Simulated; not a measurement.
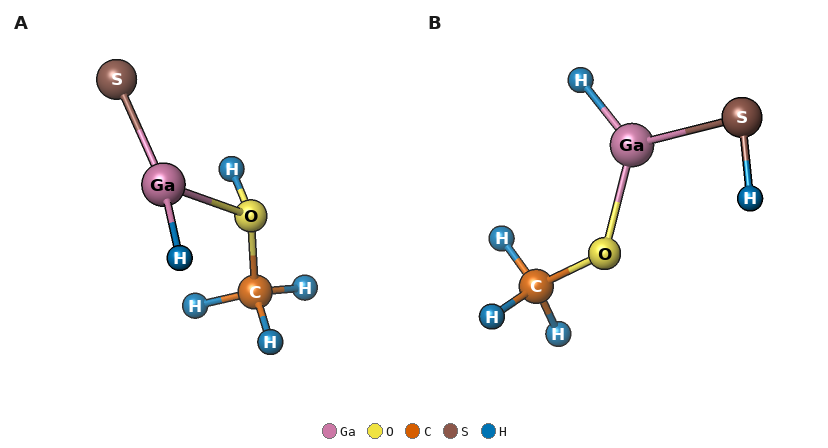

2 stationary structures of one formula. Geometries: PBE0-D4/def2-TZVP. Electronic energies: CCSD(T)/CBS (MP2 limit from def2-TZVPP and def2-QZVPP plus CCSD(T) − MP2), without zero-point energy. Each is one conformer, not always the lowest.

Rank them by energy, lowest first.

Answer. B is lowest (a minimum); A lies 0.667 eV above it (a minimum).

Give E(B) − E(A) in eV at these levels too: direct RPA on PBE orbitals (frozen core)/def2-TZVPP; r2SCAN0-D4/def2-TZVPP; PBE-D4/def2-SVP; PBE0-D4/def2-TZVP; ωB97X-V/def2-TZVPP; RHF-CCSD(T) (frozen core)/def2-SVP; PBE-QIDH (frozen core)/def2-TZVPP; B3LYP-D4/6-31G.

```tsv
level	E(B) − E(A) (eV)
direct RPA on PBE orbitals (frozen core)/def2-TZVPP	−0.715
r2SCAN0-D4/def2-TZVPP	−0.681
PBE-D4/def2-SVP	−0.552
PBE0-D4/def2-TZVP	−0.668
ωB97X-V/def2-TZVPP	−0.771
RHF-CCSD(T) (frozen core)/def2-SVP	−0.686
PBE-QIDH (frozen core)/def2-TZVPP	−0.705
B3LYP-D4/6-31G	−0.442
```

Time and hardware: 16 of the runs behind this (inputs of 9 atoms) took 1.5 s to 3.9 min of wall time each (median 9.5 s), on 4 threads of Intel Xeon at 2.5 GHz. The hosts were shared with other jobs. The program was a development build.
